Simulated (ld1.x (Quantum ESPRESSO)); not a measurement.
**Iron: generating and testing an ultrasoft potential**

Task: generate the file, and judge it by its errors in other configurations, its logarithmic derivatives, its ghosts and its cutoff.

Method: ld1.x (Quantum ESPRESSO) 7.5, PBE, scalar-relativistic.

## 1. Starting point

Typed settings, in words:

| Quantity | Value |
| --- | --- |
| element | iron (Fe, Z = 26) |
| type | ultrasoft |
| frozen core | [Ne] |
| valence charge | 16 |
| reference configuration | 3s2 3p6 3d6.5 4s1.5 4p0 |
| partial waves | 3s (bound): rcut 1.10, rcutus 1.25 bohr; 4s (bound): rcut 1.10, rcutus 1.25 bohr; 3p (bound): rcut 1.30, rcutus 1.50 bohr; 4p (bound, empty): rcut 1.30, rcutus 1.50 bohr; 3d (bound): rcut 0.90, rcutus 0.95 bohr; 3d channel at 0.75 Ry: rcut 0.90, rcutus 0.95 bohr |
| local potential | all-electron potential smoothed inside 0.90 bohr (lloc = -2) |
| core correction | not asked for |
| augmentation charge | PSQ, inside the norm-conserving radii |

The nodes and maxima of the atom's own shells, from an earlier all-electron run, set the scale for the radii.

All-electron outer shells of the reference configuration (PBE, scalar-relativistic, ld1.x):

```json
{"shell": "2s", "level (eV)": "-816.95", "outermost node (bohr)": "0.08", "outermost maximum (bohr)": "0.22"}
{"shell": "2p", "level (eV)": "-695.71", "outermost node (bohr)": "–", "outermost maximum (bohr)": "0.18"}
{"shell": "3s", "level (eV)": "-91.55", "outermost node (bohr)": "0.33", "outermost maximum (bohr)": "0.70"}
{"shell": "3p", "level (eV)": "-57.65", "outermost node (bohr)": "0.30", "outermost maximum (bohr)": "0.72"}
{"shell": "3d", "level (eV)": "-5.48", "outermost node (bohr)": "–", "outermost maximum (bohr)": "0.72"}
{"shell": "4s", "level (eV)": "-4.74", "outermost node (bohr)": "1.01", "outermost maximum (bohr)": "2.47"}
{"shell": "4p", "level (eV)": "-1.08", "outermost node (bohr)": "1.11", "outermost maximum (bohr)": "3.55"}
```

## 2. Generating the potential

The input, Fe.in:

```
 &input
   title='Fe', zed=26., rel=1, dft='PBE', iswitch=3,
   config='[Ar] 3d6.5 4s1.5 4p0',
   nld=3, rlderiv=1.65, eminld=-9.0, emaxld=5.0, deld=0.04
 /
 &inputp
   pseudotype=3, tm=.true., lloc=-2, rcloc=0.90,
   nlcc=.false.,
   which_augfun='PSQ', rmatch_augfun_nc=.true.,
   file_pseudopw='Fe.UPF', file_wfcaegen='ae.wfc', file_wfcncgen='nc.wfc', file_beta='beta', file_chi='chi', file_wfcusgen='us.wfc'
 /
6
3S  1  0   2.00   0.00  1.10  1.25  0.0
4S  2  0   1.50   0.00  1.10  1.25  0.0
3P  2  1   6.00   0.00  1.30  1.50  0.0
4P  3  1   0.00   0.00  1.30  1.50  0.0
3D  3  2   6.50   0.00  0.90  0.95  0.0
3D  3  2   0.00   0.75  0.90  0.95  0.0
 &test
   configts(1)='3s2 3p6 3d6.5 4s1.5 4p0'
 /
```

Command:

```bash
$ ld1.x < Fe.in > Fe.out
```

The output, Fe.out (without the banner and most projector matrices):

```text
     Program LD1 v.7.5
     --------------------------- All-electron run ----------------------------

     Fe
     scalar relativistic calculation

     atomic number is 26.00
     dft =PBE   lsd =0 sic =0 latt =0  beta=0.20 tr2=1.0E-14
     Exchange-correlation= PBE
                           (   1   4   3   4   0   0   0)
     mesh =1191 r(mesh) = 101.18024 a.u. xmin = -7.00 dx = 0.01250
     1 Ry =  13.60569312 eV, c = 137.03599908

     n l     nl                  e(Ry)          e(Ha)          e(eV)
     1 0     1S 1( 2.00)      -514.2313      -257.1157     -6996.4735
     2 0     2S 1( 2.00)       -60.0448       -30.0224      -816.9512
     2 1     2P 1( 6.00)       -51.1337       -25.5668      -695.7093
     3 0     3S 1( 2.00)        -6.7287        -3.3644       -91.5489
     3 1     3P 1( 6.00)        -4.2373        -2.1186       -57.6513
     3 2     3D 1( 6.50)        -0.4029        -0.2014        -5.4811
     4 0     4S 1( 1.50)        -0.3483        -0.1742        -4.7392
     4 1     4P 1( 0.00)        -0.0792        -0.0396        -1.0773

     final scf error:  5.7E-15 reached in  29 iterations

     Etot =   -2544.955774 Ry,   -1272.477887 Ha,  -34625.887276 eV

     Ekin =    2575.370869 Ry,    1287.685434 Ha,   35039.705721 eV
     Encl =   -6089.719290 Ry,   -3044.859645 Ha,  -82854.851871 eV
     Eh   =    1080.696871 Ry,     540.348435 Ha,   14703.629980 eV
     Exc  =    -111.304223 Ry,     -55.652112 Ha,   -1514.371106 eV

     normalization and overlap integrals

     s(1S/1S) =  1.000000  <r> =   0.0585  <r2> =    0.0046  r(max) =   0.0385
     s(2S/2S) =  1.000000  <r> =   0.2669  <r2> =    0.0841  r(max) =   0.2213
     s(2P/2P) =  1.000000  <r> =   0.2355  <r2> =    0.0682  r(max) =   0.1790
     s(3S/3S) =  1.000000  <r> =   0.8127  <r2> =    0.7631  r(max) =   0.6990
     s(3P/3P) =  1.000000  <r> =   0.8616  <r2> =    0.8774  r(max) =   0.7167
     s(3D/3D) =  1.000000  <r> =   1.2018  <r2> =    2.0107  r(max) =   0.7167
     s(4S/4S) =  1.000000  <r> =   3.0978  <r2> =   11.2358  r(max) =   2.4705
     s(4P/4P) =  1.000000  <r> =   4.8092  <r2> =   28.0944  r(max) =   3.5498

     ------------------------ End of All-electron run ------------------------

     --------------------- Generating US pseudopotential ---------------------

      Generating local potential from pseudized AE potential:
      Matching radius rcloc =   0.9000
      Enforcing V''(0)=0 (lloc=-2)

      Local pseudo, rcloc= 0.898 Estimated cut-off energy=    38.73 Ry
      Wfc-us  3S rcutus= 1.242  Estimated cut-off energy=    34.38 Ry
      Wfc-us  4S rcutus= 1.242  Estimated cut-off energy=    68.34 Ry
      Wfc-us  3P rcutus= 1.517  Estimated cut-off energy=    36.94 Ry
      Wfc-us  4P rcutus= 1.517  Estimated cut-off energy=    69.65 Ry
      Wfc-us  3D rcutus= 0.944  Estimated cut-off energy=   126.60 Ry
      Wfc-us  3D rcutus= 0.944  Estimated cut-off energy=   130.47 Ry

     Q pseudized with Bessel functions
     Expected ecutrho=     533.1409 due to l1=  2   l2=  2

     ------------------- End of pseudopotential generation -------------------

     [... the all-electron block is printed once more ...]


     Computing logarithmic derivative in   1.64571
     Computing logarithmic derivative in   1.64571
     Computing the partial wave expansion
     R is outside the sphere for l=    0 j= 0.00
     R is outside the sphere for l=    0 j= 0.00
     R is outside the sphere for l=    1 j= 0.00
     R is outside the sphere for l=    1 j= 0.00
     R is outside the sphere for l=    2 j= 0.00
     R is outside the sphere for l=    2 j= 0.00

     ---------------------- Testing the pseudopotential ----------------------

     Fe
     scalar relativistic calculation

     atomic number is 26.00   valence charge is 16.00
     dft =PBE   lsd =0 sic =0 latt =0  beta=0.20 tr2=1.0E-14
     mesh =1191 r(mesh) = 101.18024 xmin = -7.00 dx = 0.01250

     n l     nl             e AE (Ry)        e PS (Ry)    De AE-PS (Ry)
     1 0     3S   1( 2.00)       -6.72872       -6.72868       -0.00004
     2 1     3P   1( 6.00)       -4.23729       -4.23726       -0.00003
     3 2     3D   1( 6.50)       -0.40285       -0.40282       -0.00003
     2 0     4S   1( 1.50)       -0.34832       -0.34831       -0.00001
     3 1     4P   1( 0.00)       -0.07918       -0.07918       -0.00000

     eps = 7.7E-16  iter =  6

     Etot =   -2544.955774 Ry,   -1272.477887 Ha,  -34625.887276 eV
     Etotps =  -249.648285 Ry,    -124.824142 Ha,   -3396.637950 eV

     Ekin =      93.836925 Ry,      46.918463 Ha,    1276.716411 eV
     Encl =    -556.647527 Ry,    -278.323764 Ha,   -7573.575435 eV
     Ehrt =     215.515650 Ry,     107.757825 Ha,    2932.239801 eV
     Ecxc =     -25.971844 Ry,     -12.985922 Ha,    -353.364939 eV
     Epseu=      23.618511 Ry,      11.809255 Ha,     321.346212 eV

     ---------------------- End of pseudopotential test ----------------------
```

Run time: 1.6 s. Hardware: 1 thread, shared host. This counts the later configuration tests of the new file too.

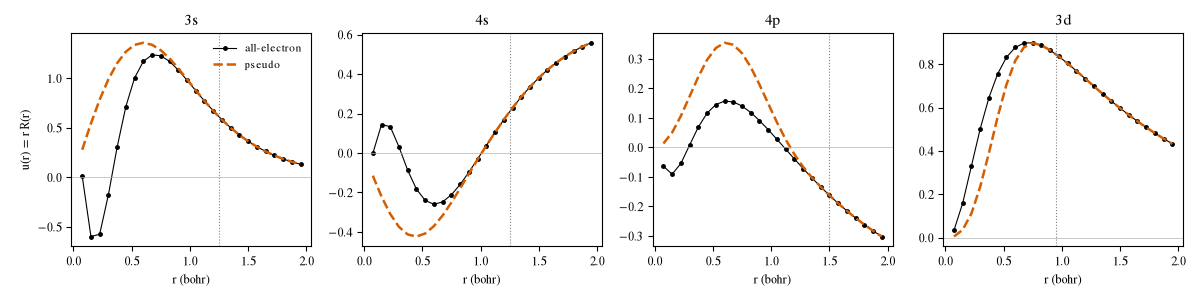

All-electron and pseudo partial waves (3s, 4s, 4p, 3d), with the matching radii dotted. The curves join 26 sampled radii, too few to resolve the innermost nodes.

## 3. Transferability test

The input, Fe.test.in:

```
 &input
   title='Fe', zed=26., rel=1, dft='PBE', iswitch=2,
   config='[Ar] 3d6.5 4s1.5 4p0'
 /
 &test
   file_pseudo='Fe.UPF', nconf=8,
   configts(1)='3s2 3p6 3d6.5 4s1.5 4p0',
   configts(2)='3s2 3p6 3d6 4s2 4p0',
   configts(3)='3s2 3p6 3d6 4s1 4p0',
   configts(4)='3s2 3p6 3d6 4s0 4p0',
   configts(5)='3s2 3p6 3d6 4s0 4p2',
   configts(6)='3s2 3p6 3d6 4s1.5 4p0',
   configts(7)='3s2 3p6 3d6 4s1 4p1',
   configts(8)='3s2 3p5 3d6 4s2 4p0'
 /
```

Command:

```bash
$ ld1.x < Fe.test.in > Fe.test.out
```

Fe.test.out, the pseudopotential blocks:

```text
     ---------------------- Testing the pseudopotential ----------------------

     Fe
     scalar relativistic calculation

     atomic number is 26.00   valence charge is 16.00
     dft =PBE   lsd =0 sic =0 latt =0  beta=0.20 tr2=1.0E-14
     mesh =1191 r(mesh) = 101.18024 xmin = -7.00 dx = 0.01250

     n l     nl             e AE (Ry)        e PS (Ry)    De AE-PS (Ry)
     1 0     3S   1( 2.00)       -6.72872       -6.72868       -0.00004
     2 1     3P   1( 6.00)       -4.23729       -4.23726       -0.00003
     3 2     3D   1( 6.50)       -0.40285       -0.40282       -0.00003
     2 0     4S   1( 1.50)       -0.34832       -0.34831       -0.00001
     3 1     4P   1( 0.00)       -0.07918       -0.07918       -0.00000

     eps = 7.6E-16  iter =  6

     Etot =   -2544.955774 Ry,   -1272.477887 Ha,  -34625.887277 eV
     Etotps =  -249.648285 Ry,    -124.824142 Ha,   -3396.637950 eV

     Ekin =      93.836925 Ry,      46.918463 Ha,    1276.716411 eV
     Encl =    -556.647527 Ry,    -278.323764 Ha,   -7573.575435 eV
     Ehrt =     215.515650 Ry,     107.757825 Ha,    2932.239801 eV
     Ecxc =     -25.971844 Ry,     -12.985922 Ha,    -353.364939 eV
     Epseu=      23.618511 Ry,      11.809255 Ha,     321.346212 eV

     ---------------------- End of pseudopotential test ----------------------

     ---------------------- Testing the pseudopotential ----------------------

     Fe
     [...]
     n l     nl             e AE (Ry)        e PS (Ry)    De AE-PS (Ry)
     1 0     3S   1( 2.00)       -6.91016       -6.92034        0.01018  !
     2 1     3P   1( 6.00)       -4.41305       -4.42257        0.00952  !
     3 2     3D   1( 6.00)       -0.55159       -0.55865        0.00706  !
     2 0     4S   1( 2.00)       -0.38894       -0.38773       -0.00120
     3 1     4P   1( 0.00)       -0.09741       -0.09637       -0.00105

     eps = 8.2E-15  iter = 18

     Etot =   -2544.902313 Ry,   -1272.451157 Ha,  -34625.159902 eV
     Etotps =  -249.593111 Ry,    -124.796555 Ha,   -3395.887269 eV
     dEtot_ae =       0.053461 Ry
     dEtot_ps =       0.055174 Ry,   Delta E=      -0.001713 Ry

     [...]
     ---------------------- End of pseudopotential test ----------------------

     ---------------------- Testing the pseudopotential ----------------------

     Fe
     [...]
     n l     nl             e AE (Ry)        e PS (Ry)    De AE-PS (Ry)
     1 0     3S   1( 2.00)       -7.53679       -7.54316        0.00637  !
     2 1     3P   1( 6.00)       -5.04068       -5.04662        0.00594  !
     3 2     3D   1( 6.00)       -1.17273       -1.17709        0.00436
     2 0     4S   1( 1.00)       -0.90612       -0.90518       -0.00094
     3 1     4P   1( 0.00)       -0.53939       -0.53870       -0.00069

     eps = 6.4E-16  iter = 22

     Etot =   -2544.260749 Ry,   -1272.130374 Ha,  -34616.430970 eV
     Etotps =  -248.952628 Ry,    -124.476314 Ha,   -3387.173052 eV
     dEtot_ae =       0.695026 Ry
     dEtot_ps =       0.695657 Ry,   Delta E=      -0.000631 Ry

     [...]
     ---------------------- End of pseudopotential test ----------------------

     ---------------------- Testing the pseudopotential ----------------------

     Fe
     [...]
     n l     nl             e AE (Ry)        e PS (Ry)    De AE-PS (Ry)
     1 0     3S   1( 2.00)       -8.26651       -8.26833        0.00181
     2 1     3P   1( 6.00)       -5.77068       -5.77212        0.00144
     3 2     3D   1( 6.00)       -1.89018       -1.89112        0.00094
     2 0     4S   1( 0.00)       -1.48462       -1.48478        0.00016
     3 1     4P   1( 0.00)       -1.05088       -1.05372        0.00284

     eps = 9.9E-15  iter = 10

     Etot =   -2543.069838 Ry,   -1271.534919 Ha,  -34600.227810 eV
     Etotps =  -247.762066 Ry,    -123.881033 Ha,   -3370.974643 eV
     dEtot_ae =       1.885936 Ry
     dEtot_ps =       1.886218 Ry,   Delta E=      -0.000282 Ry

     [...]
     ---------------------- End of pseudopotential test ----------------------

     ---------------------- Testing the pseudopotential ----------------------

     Fe
     [...]
     n l     nl             e AE (Ry)        e PS (Ry)    De AE-PS (Ry)
     1 0     3S   1( 2.00)       -7.14954       -7.16007        0.01053  !
     2 1     3P   1( 6.00)       -4.65294       -4.66292        0.00997  !
     3 2     3D   1( 6.00)       -0.78198       -0.79042        0.00844  !
     2 0     4S   1( 0.00)       -0.53031       -0.52939       -0.00093
     3 1     4P   1( 2.00)       -0.20297       -0.20213       -0.00085

     eps = 4.3E-16  iter = 12

     Etot =   -2544.280874 Ry,   -1272.140437 Ha,  -34616.704793 eV
     Etotps =  -248.971752 Ry,    -124.485876 Ha,   -3387.433252 eV
     dEtot_ae =       0.674900 Ry
     dEtot_ps =       0.676533 Ry,   Delta E=      -0.001633 Ry

     [...]
     ---------------------- End of pseudopotential test ----------------------

     ---------------------- Testing the pseudopotential ----------------------

     Fe
     [...]
     n l     nl             e AE (Ry)        e PS (Ry)    De AE-PS (Ry)
     1 0     3S   1( 2.00)       -7.20920       -7.21760        0.00840  !
     2 1     3P   1( 6.00)       -4.71262       -4.72049        0.00786  !
     3 2     3D   1( 6.00)       -0.84863       -0.85444        0.00581  !
     2 0     4S   1( 1.50)       -0.63870       -0.63751       -0.00118
     3 1     4P   1( 0.00)       -0.30701       -0.30583       -0.00118

     eps = 6.1E-15  iter = 16

     Etot =   -2544.646255 Ry,   -1272.323128 Ha,  -34621.676053 eV
     Etotps =  -249.337634 Ry,    -124.668817 Ha,   -3392.411329 eV
     dEtot_ae =       0.309519 Ry
     dEtot_ps =       0.310651 Ry,   Delta E=      -0.001132 Ry

     [...]
     ---------------------- End of pseudopotential test ----------------------

     ---------------------- Testing the pseudopotential ----------------------

     Fe
     [...]
     n l     nl             e AE (Ry)        e PS (Ry)    De AE-PS (Ry)
     1 0     3S   1( 2.00)       -7.03813       -7.04854        0.01041  !
     2 1     3P   1( 6.00)       -4.54137       -4.55118        0.00982  !
     3 2     3D   1( 6.00)       -0.67538       -0.68318        0.00780  !
     2 0     4S   1( 1.00)       -0.46745       -0.46659       -0.00086
     3 1     4P   1( 1.00)       -0.15585       -0.15503       -0.00082

     eps = 5.5E-15  iter = 13

     Etot =   -2544.600603 Ry,   -1272.300302 Ha,  -34621.054926 eV
     Etotps =  -249.291455 Ry,    -124.645728 Ha,   -3391.783038 eV
     dEtot_ae =       0.355171 Ry
     dEtot_ps =       0.356829 Ry,   Delta E=      -0.001658 Ry

     [...]
     ---------------------- End of pseudopotential test ----------------------

     ---------------------- Testing the pseudopotential ----------------------

     Fe
     [...]
     n l     nl             e AE (Ry)        e PS (Ry)    De AE-PS (Ry)
     1 0     3S   1( 2.00)       -8.09543       -8.16157        0.06614  !
     2 1     3P   1( 5.00)       -5.58243       -5.63558        0.05315  !
     3 2     3D   1( 6.00)       -1.64301       -1.70018        0.05717  !
     2 0     4S   1( 2.00)       -1.04118       -1.03700       -0.00418
     3 1     4P   1( 0.00)       -0.62827       -0.62330       -0.00497

     eps = 8.0E-15  iter = 14

     Etot =   -2539.928009 Ry,   -1269.964004 Ha,  -34557.481041 eV
     Etotps =  -244.589476 Ry,    -122.294738 Ha,   -3327.809351 eV
     dEtot_ae =       5.027766 Ry
     dEtot_ps =       5.058809 Ry,   Delta E=      -0.031043 Ry

     [...]
     ---------------------- End of pseudopotential test ----------------------
```

Excitation and ionisation energies from 3s2 3p6 3d6.5 4s1.5 4p0, with the error of the potential.

| valence configuration | charge | ΔE all-electron (eV) | error AE − PS (meV) |
| --- | --- | --- | --- |
| 3s2 3p6 3d6 4s2 4p0 | 0 | 0.727 | -23 |
| 3s2 3p6 3d6 4s1 4p0 | +1 | 9.456 | -8.6 |
| 3s2 3p6 3d6 4s0 4p0 | +2 | 25.659 | -3.8 |
| 3s2 3p6 3d6 4s0 4p2 | 0 | 9.182 | -22 |
| 3s2 3p6 3d6 4s1.5 4p0 | +0.5 | 4.211 | -15 |
| 3s2 3p6 3d6 4s1 4p1 | 0 | 4.832 | -23 |
| 3s2 3p5 3d6 4s2 4p0 | +1 | 68.406 | -422 |

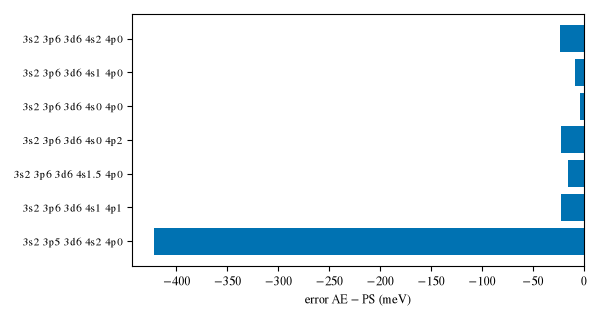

Error of the potential in each test configuration.

## 4. Scattering by logarithmic derivatives

Taken from the files of the generation run. The phase is arctan(r·u′/u) with u = r·R, unwrapped, with energies in Ry. A pole is an energy at which the radial function vanishes at the test radius. The pseudo phase is shifted by a multiple of π to meet the all-electron one at the reference energy. Levels narrower than the energy grid can be missing from the poles. Left out: p, where the overlap operator is not positive , so their phases aren't trusted. The last column is the largest difference on the grid between −1 and +1 Ry.

```tsv
channel	radius (bohr)	reference (Ry)	poles AE	poles PS	window around the reference with phases within 0.05 rad (Ry)	largest difference near zero (rad)
s	1.65	-0.35	-6.38	-6.38	the whole range	0.000
d	1.65	-0.40	0.56	0.56	the whole range	0.000
```

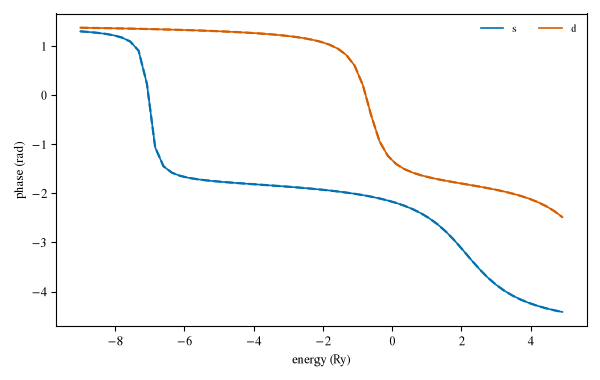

All-electron (solid) and pseudo (dashed) phases against energy.

## 5. Cutoff and ghost test in a Bessel basis

This step uses the generator's waves and projectors in a separate script. Basis: spherical Bessel functions vanishing at 20 bohr, q² up to the cutoff; potential fixed at the reference.

No cutoffs are read. The overlap operator is not positive in p (lowest eigenvalue -2.281), so the test is not defined there. The ghost test is not conclusive.

## 6. Summary of results

```
                                                quantity                              value
                                                 cutoffs                     not determined
                                            bound ghosts                     not determined
                            largest test error (AE − PS)  -422 meV, for 3s2 3p5 3d6 4s2 4p0
largest phase difference near zero energy, channels read                          0.000 rad
         lowest eigenvalue of the overlap (Bessel basis)                         -2.281 (p)
               density cutoff estimated by the generator                             533 Ry
```

**Reading.** The overlap operator is not positive definite in p, so a plane-wave run would break down once the basis is large enough. The worst unpolarised test, 3s2 3p5 3d6 4s2 4p0, is off by 422 meV on 68.4 eV; by total energies transferability rates as poor. That test lies far up in energy; among those under 40 eV, nearer to bonding, the largest error is 23 meV. No cutoffs are read. Ghosts could not be judged. Near zero energy the phases of the channels with partial waves that could be evaluated agree within 0.001 rad.
